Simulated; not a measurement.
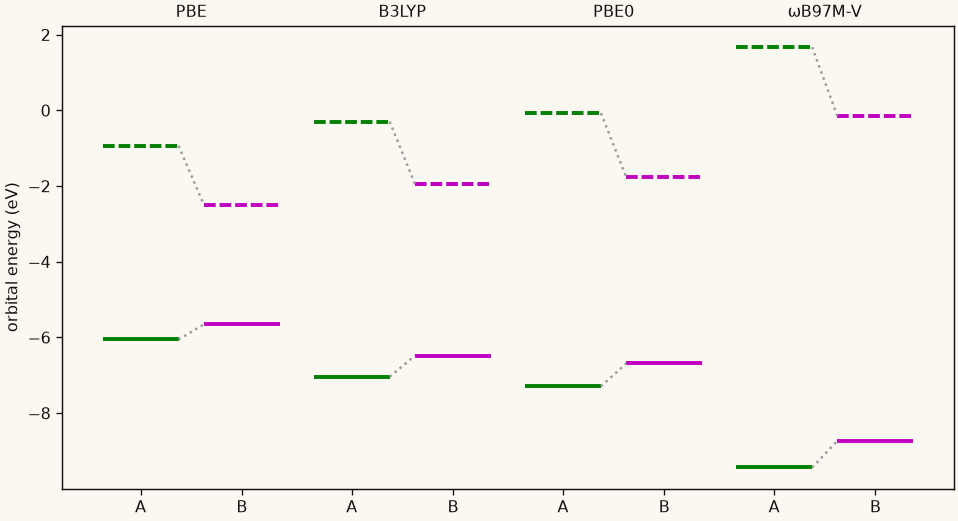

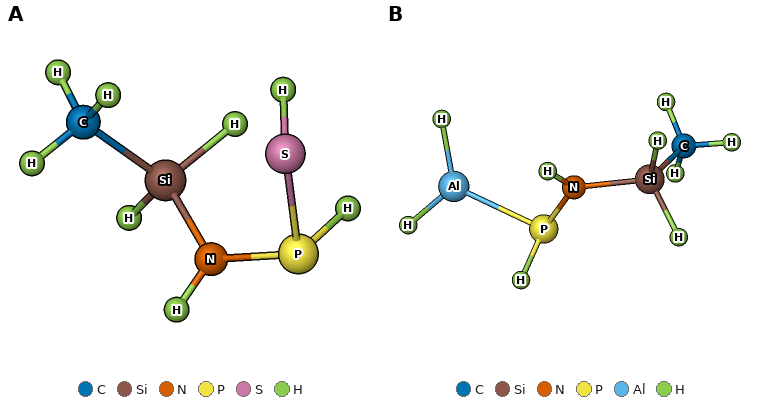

One change: A, CH₈NPSSi (SMILES C[SiH2]NPS), becomes B, CH₉AlNPSi (SMILES C[SiH2]N[PH][AlH2]). SH on P is replaced by AlH₂. HOMO (solid) and LUMO (dashed) computed in def2-TZVPP at PBE0-D4/def2-TZVP geometries, both minima by their frequencies, gas phase. Empty levels above zero depend strongly on the basis.

What does the change do to HOMO and LUMO?

PBE: the HOMO rises by 0.40 eV, the LUMO falls by 1.56 eV, and the separation goes from 5.12 to 3.16 eV. B3LYP: the HOMO rises by 0.56 eV, the LUMO falls by 1.66 eV, and the separation goes from 6.74 to 4.53 eV. PBE0: the HOMO rises by 0.61 eV, the LUMO falls by 1.69 eV, and the separation goes from 7.22 to 4.92 eV. ωB97M-V: the HOMO rises by 0.70 eV, the LUMO falls by 1.83 eV, and the separation goes from 11.11 to 8.58 eV.

Do the functionals agree on the effect?

They agree on the direction for both levels; the HOMO shift lies between 0.40 and 0.70 eV and the LUMO shift between −1.83 and −1.56 eV, while the separations themselves differ by up to 6.0 eV between functionals.

Note: one conformer of each flexible molecule.
